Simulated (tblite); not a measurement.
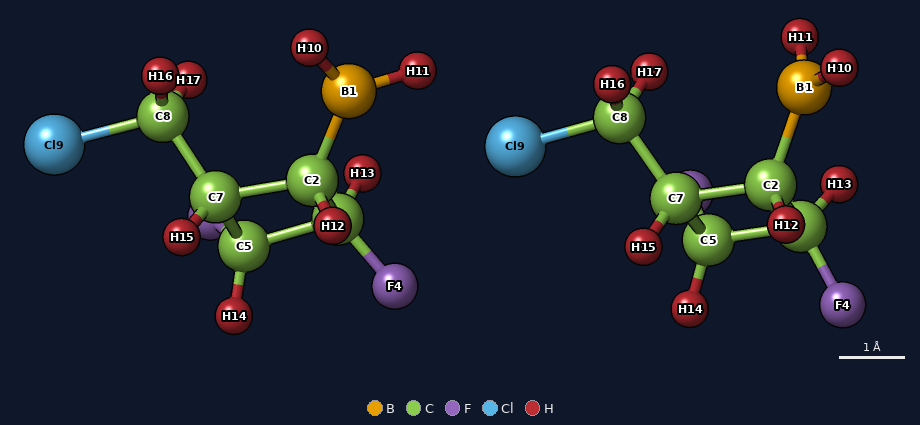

Two geometries of C5H8BClF2, drawn at one scale. One is the start of a relaxation, the other its converged end. Style: ball-and-stick. Shown at a tilt.

All numbers below come from tblite 0.8.0, GFN2-xTB geometry optimisation, gas phase. 

Question: Which of the two is the end point?

Answer: The left one is the relaxed one. The energy falls by 0.305 eV in 133 geometry steps. An H atom moves most after the best rigid fit: 1.50 Å. By element the largest moves are H 1.50 Å, F 0.49 Å, B 0.21 Å, C 0.20 Å, Cl 0.15 Å. Among the contacts that change: B–C 1.611 → 1.566 Å, C–H 1.119 → 1.088 Å, C–C 1.512 → 1.542 Å, C–F 1.398 → 1.370 Å. Bond angles that change, for instance: B–C–C 113.9° → 120.7°, B–C–C 117.9° → 123.8°, B–C–H 110.3° → 104.8°. Among other motions, torsion angles change about B–C by about 85°. The run took 1.7 s on 1 thread of Arm Neoverse N1, on a shared host.
